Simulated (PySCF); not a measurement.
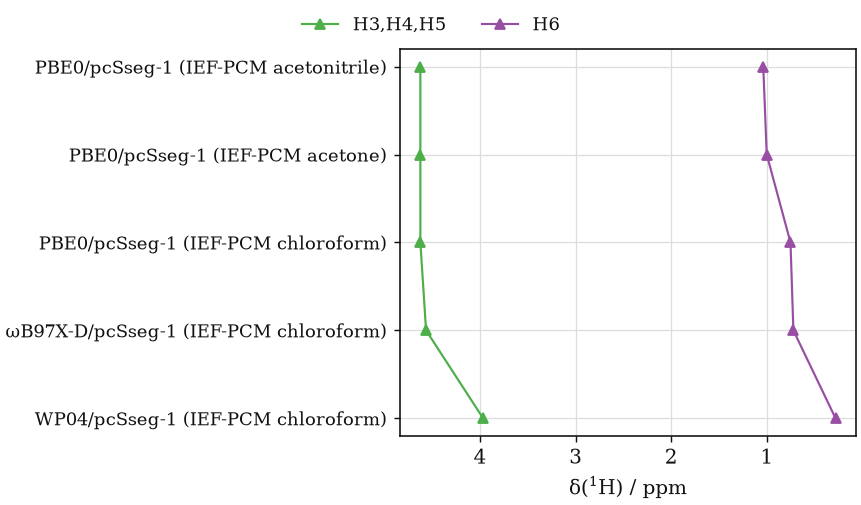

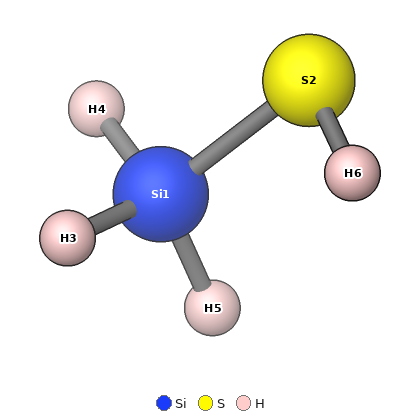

GIAO ¹H shifts of SiH₄S (H3Si(SH)), SMILES [SiH3]S at several levels, one geometry, PySCF, at a PBE0-D3(BJ)/def2-SVP geometry (no frequency check); values of one conformer, averaged over methyl-type rotors and exact or near symmetry; each against TMS at the same level. Protons on N, O or S are those of the isolated molecule, without hydrogen bonds to neighbours or exchange.

How much does each signal move over these levels?

Answer.
```
     atoms  lowest  highest  spread (ppm)
H3, H4, H5    3.97     4.62          0.66
        H6    0.28     1.04          0.76
```

Do all levels give the signals in the same order?

Answer. Yes, the order of the signals is the same at every level.

Time and hardware: 5 timed runs behind this (inputs of 6 atoms) took 4.3 to 8 s of wall time each (median 4.6 s), on one thread (processor not recorded).
